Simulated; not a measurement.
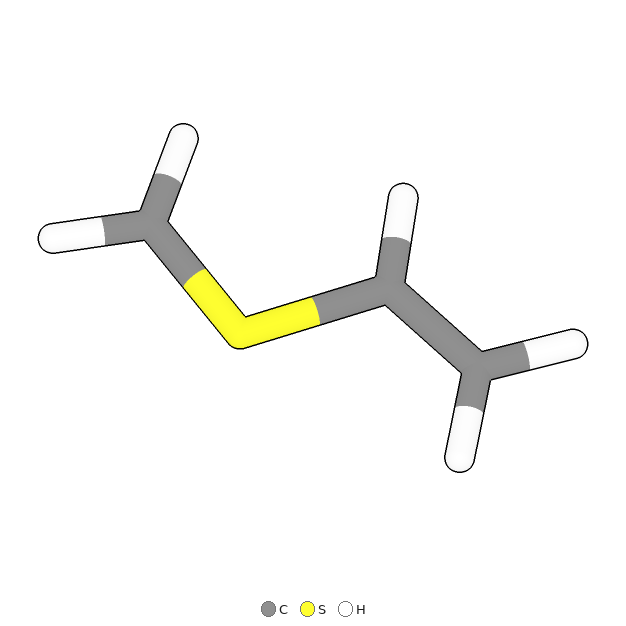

(Drawn from a calculation with the program.)

Stick drawing of a structure. Every bond is drawn as one stick, whatever its order.

State: charge +1, singlet.

What does the picture show?

Formula C₃H₅S⁺. This geometry has Cs symmetry. All atoms lie on one plane. Coordination: 3 C trigonal planar; 1 S bent.

Run time: the PBE0-D4/def2-TZVP run behind this (9 atoms in its input) took 24 s of wall time on 2 threads of Intel Xeon Platinum 8375C. The host was shared, so the time is rough. The program was a development build.
